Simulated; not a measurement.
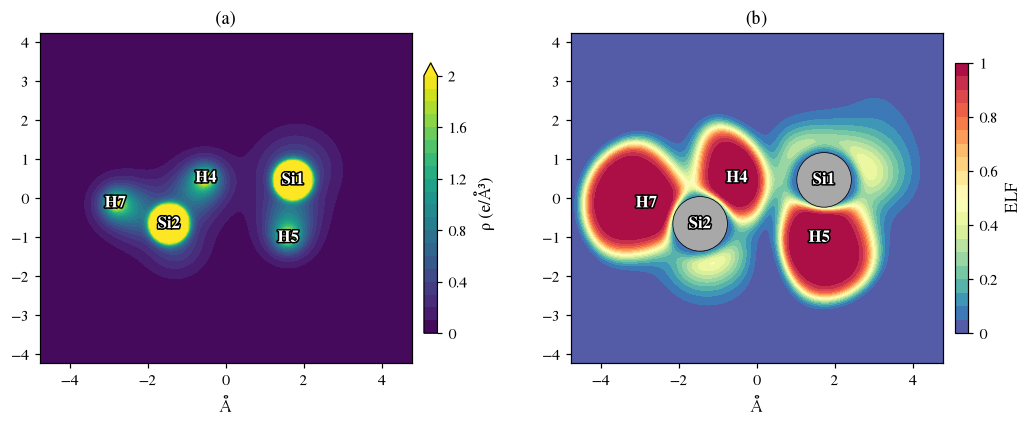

CH₄SSi···SiH₄. (a) total electron density; (b) ELF on the plane of atoms H4, Si2 and H7. Grey discs cover the atomic cores in the ELF map.

The product side of a reaction path; geometry: PBE0-D4/def2-TZVP.

Theory: RKS PBE0-D4/def2-TZVPP.

```xyz
12

Si   -0.8436   -0.5921   -0.9744
Si    2.0830    0.3379    0.4178
S    -0.7998   -2.4387   -1.5882
H     0.8358   -0.4957    0.5105
H    -0.1431    0.5171   -1.6829
C    -1.9464    0.1122    0.3428
H     2.9265    0.0058    1.5912
H     1.6785    1.7642    0.4501
H     2.7694    0.0089   -0.8510
H    -2.8621    0.4770   -0.1345
H    -2.2235   -0.6531    1.0683
H    -1.4746    0.9564    0.8504
```

Question: Read the bonding off the picture.

Answer: The section cuts through Si and H sites.
Si1···H4 (2.24 Å): the density falls to about 0.16 e/Å³ on the way; the ELF climbs to about 1 towards the hydrogen, as it does in any bond to H.
Si–H (1.49 Å): the density is about 0.82 e/Å³ at the midpoint; the ELF climbs to about 1 towards the hydrogen.

Time and hardware: the PBE0-D4/def2-TZVPP run behind this (12 atoms in its input) took 2.9 s of wall time on 4 threads of Arm Neoverse V2. The command was `dft run in.yaml --threads 4 --pin off --events-out ev --progress --plain --max-ram 9574MiB`. The host was shared, and the program was a development build.
